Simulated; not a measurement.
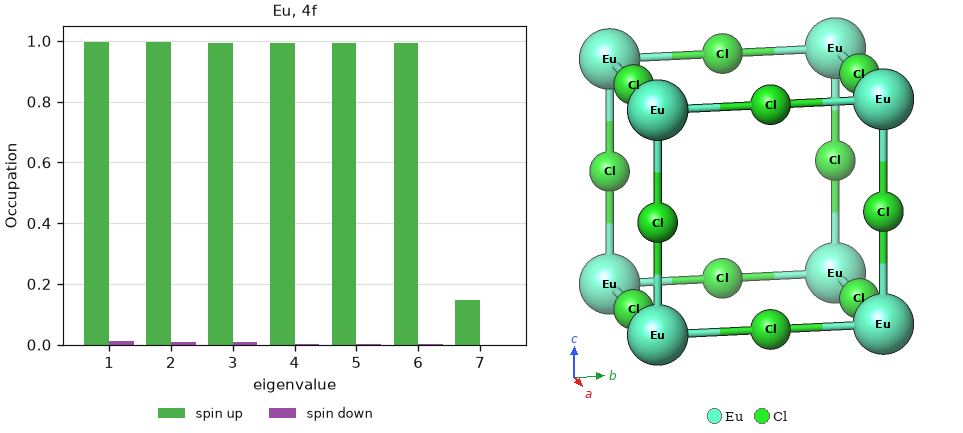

Eigenvalues of the local occupation matrix of the f shell (Löwdin-orthogonalised atomic projectors). The structure is drawn too.

This input was run:

```
crystal:
  lattice:
    - [5.514, 0.0, 0.0]
    - [0.0, 5.514, 0.0]
    - [0.0, 0.0, 5.514]
  atoms:
    - { symbol: Eu, position: [0.0, 0.0, 0.0], spin: 6.0 }
    - { symbol: Cl, position: [0.5, 0.0, 0.0] }
    - { symbol: Cl, position: [0.0, 0.0, 0.5] }
    - { symbol: Cl, position: [0.0, 0.5, 0.0] }
basis:
  ecutwfc: 420
  ecutrho_ratio: 4
kpoints:
  mp_grid: { grid: [4, 4, 4] }
hamiltonian:
  xc: pbe
  hubbard: { sites: [{ species: Eu, l: f, u_eff: 6.0 }] }
scf:
  occupations: { method: gaussian, width: 0.05 }
  lower_state_search: "off"
output:
  forces: true
  stress: true
  eigenvalues: true
  populations: true
  hubbard: { sites: [{ species: Eu, l: f }] }
magnetization:
  spin_polarized: true
checkpoint:
  read: start.run
  write: ck
  compress: false
  write_wavefunctions: false
  write_every: 100000
```

Run as:
```bash
dft run input.yaml --threads 2 --pin off --max-ram 2662MiB --backend cpu --events-out ev --progress --plain --runs-dir out
```

### What configuration do these occupations show?

Counting eigenvalues over 0.6 as filled, Eu has 6 filled f states (f⁶), 6 up and 0 down; the eigenvalues sum to 6.2. The small eigenvalues come from mixing with neighbours' orbitals.

The structure was built from a prototype or by substitution, so it need not be a known phase. The k mesh is coarse for this system. Spin-orbit coupling is left out, which matters for Eu. Open shells can settle in several states, and this one need not be the lowest.

The PBE+U single point behind this (4 atoms in its input) needed 5.5 s (wall time) on 2 threads of Arm Neoverse V2, with a peak memory of 0.5 GiB. The host was shared with other jobs. The program was a development build.
